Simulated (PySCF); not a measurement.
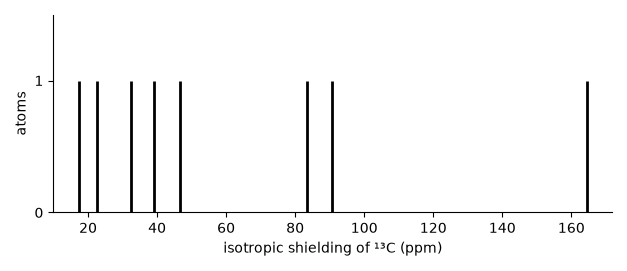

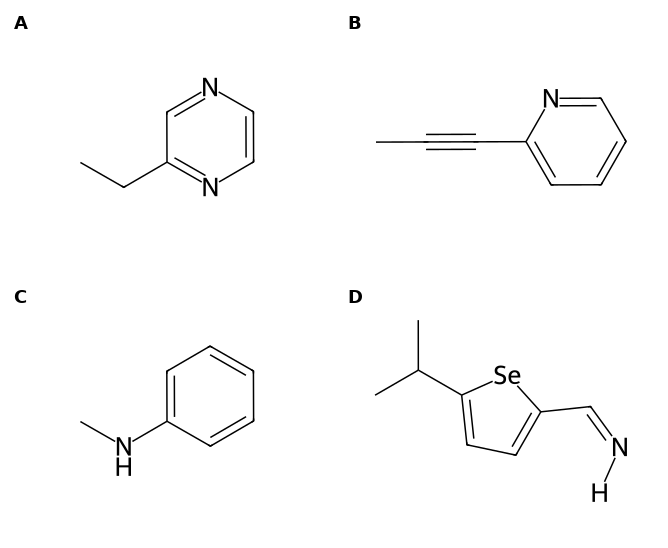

The sticks are computed shieldings of one of the molecules, for one fixed geometry (PBE0-D3(BJ)/def2-SVP) without averaging over rotations. Low shielding means a high chemical shift. Method: GIAO WP04/pcSseg-1 NMR shielding, non-relativistic, gas phase (PySCF 2.14.0).

Which molecule gives this pattern?

Answer. B, `CC#Cc1ccccn1`. Its 8 C atoms give lines at 17.3, 22.7, 32.5, 39.2, 46.6, 83.5, 90.7, 164.5 ppm.

Timing: 4 timed runs behind this (WP04/pcSseg-1 NMR shielding; inputs of 16 to 21 atoms) took 19 to 72 s of wall time each, on one thread (processor not recorded).
